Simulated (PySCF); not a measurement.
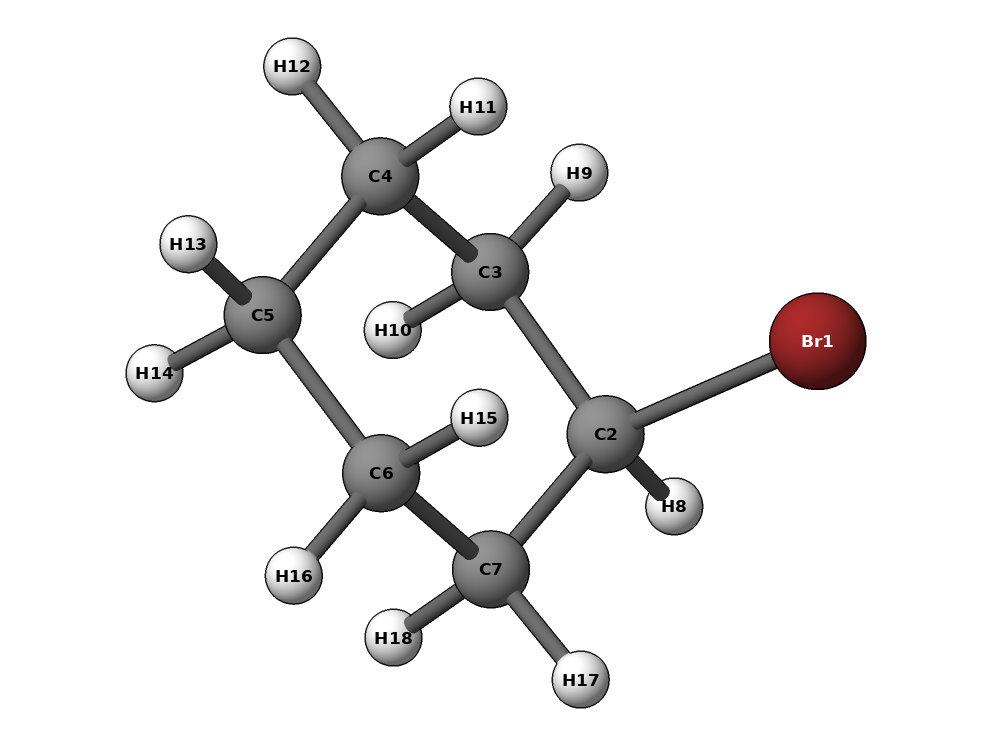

The questions are on Mulliken charges. The geometry was computed by an optimisation with PBE0-D3(BJ)/def2-SVP. No frequency run is at hand to confirm it as a minimum. Properties computed with PBE0/cc-pVDZ, gas phase (PySCF 2.14.0).

> Which atom carries the highest charge (most positive or least negative)?

H8 (0.07 e).

> And the lowest?

C2 (−0.20 e).

Give the Mulliken charges atom by atom.

```json
{"atom": "Br1", "value (e)": "−0.11"}
{"atom": "C2", "value (e)": "−0.20"}
{"atom": "C3", "value (e)": "0.01"}
{"atom": "C4", "value (e)": "−0.05"}
{"atom": "C5", "value (e)": "−0.06"}
{"atom": "C6", "value (e)": "−0.05"}
{"atom": "C7", "value (e)": "0.01"}
{"atom": "H8", "value (e)": "0.07"}
{"atom": "H9", "value (e)": "0.05"}
{"atom": "H10", "value (e)": "0.04"}
{"atom": "H11", "value (e)": "0.05"}
{"atom": "H12", "value (e)": "0.03"}
{"atom": "H13", "value (e)": "0.03"}
{"atom": "H14", "value (e)": "0.03"}
{"atom": "H15", "value (e)": "0.05"}
{"atom": "H16", "value (e)": "0.03"}
{"atom": "H17", "value (e)": "0.05"}
{"atom": "H18", "value (e)": "0.04"}
```

Mulliken values depend strongly on the basis set and can even reverse the polarity of a bond.

The PBE0/cc-pVDZ NMR shielding run behind this (18 atoms in its input) took 28 s (wall time) on one thread (processor not recorded).
